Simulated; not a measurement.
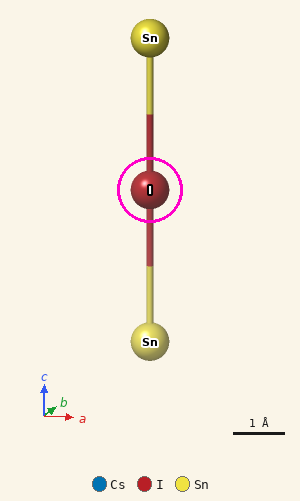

Perfect CsSnI₃. A ball-and-stick model of the atoms within 3.8 Å of one point, seen slightly off an axis.

Method: DFT, PBEsol, PAW, plane waves. (plane-wave cutoff 420 eV; k-point mesh 1 × 1 × 1; mesh shifted by (0.25, 0.25, 0.25); collinear spin) Fermi-Dirac smearing of 0.01 eV. A uniform background neutralises the charged cell. The axes drawn are those of the host's conventional cell.

An iodine atom is replaced by caesium at the ringed place, in charge state −2. The supercell has 40 sites, and the atoms are relaxed at the host's cell.

Q: Predict the relaxed surroundings of the defect.

A: In the host the I atom has 2 Sn at 3.08 Å; the Cs atom ends with 5 I at 3.70 to 3.84 Å, 1 Cs at 3.76 Å. Of the host's atoms, a caesium atom moves furthest from its site, by 1.87 Å. The Cs atom itself moves 3.07 Å from where it was put. The cell ends without a net magnetic moment.

The relaxed defect, seen from the same direction:

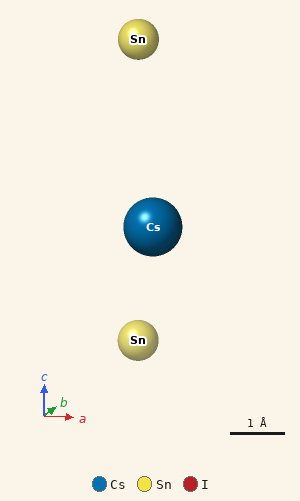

Limits of the set-up: the cell is charged, on a uniform background, and energies carry no finite-size correction.

Run time: the PBEsol relaxation behind this (40 atoms in its input) needed 41 s (wall time) on one NVIDIA GB200 GPU, with 8 threads of Arm Neoverse V2. The command was `dft run in.yaml --threads 8 --pin off --max-ram 118750MiB --runs-dir r --events-out ev --progress --plain --backend cuda --devices 0, --max-vram 170GiB`. The machine was shared, so the time is rough. The program was a development build.
